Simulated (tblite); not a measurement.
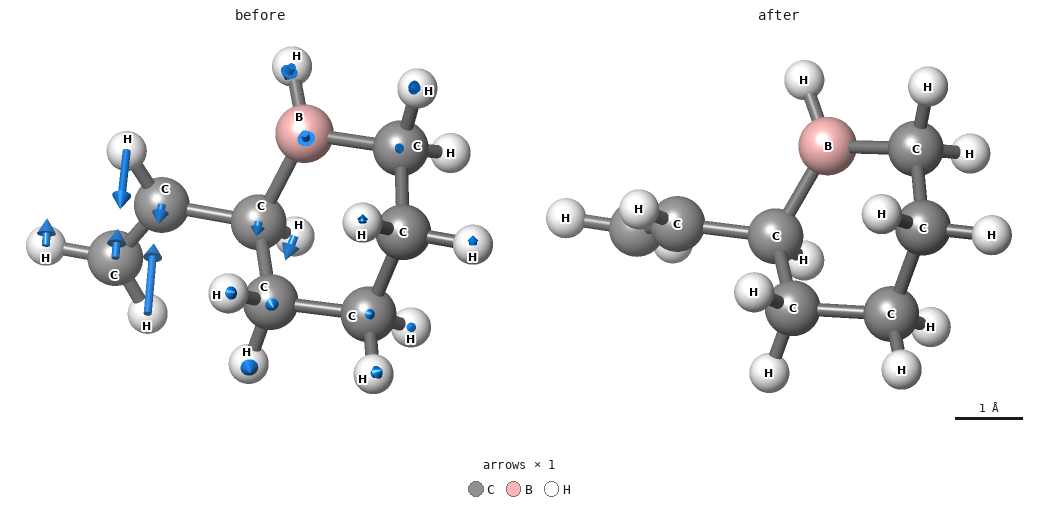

The structure of C$_{7}$H$_{13}$B before (left) and after (right) a relaxation, at one scale. The blue arrows give the displacements, at their true length.

A ball-and-stick model, seen at a tilt.

All numbers below come from GFN2-xTB geometry optimisation, gas phase in tblite 0.8.0. 

> Describe what moved and what it gained.

The energy falls by 0.455 eV in 101 geometry steps. The atom that moves furthest after the best rigid fit is an H atom (1.22 Å). Largest moves by element: H 1.22 Å, C 0.49 Å, B 0.36 Å. Some distances before and after: B–C 1.621 → 1.583 Å, C–C 1.354 → 1.320 Å, B–C 1.598 → 1.571 Å, C–H 1.119 → 1.093 Å. Among the angles between lasting bonds that change: C–C–H 121.2° → 115.0°, C–C–C 120.7° → 125.2°, B–C–H 108.6° → 112.9°. Among other motions, torsion angles change about C–C by about 55°.

The GFN2-xTB geometry optimisation behind this (21 atoms in its input) took 0.49 s of wall time on one thread of Intel Xeon 6975P-C, with a peak memory of 0.18 GiB. The host was shared, so the time is rough.
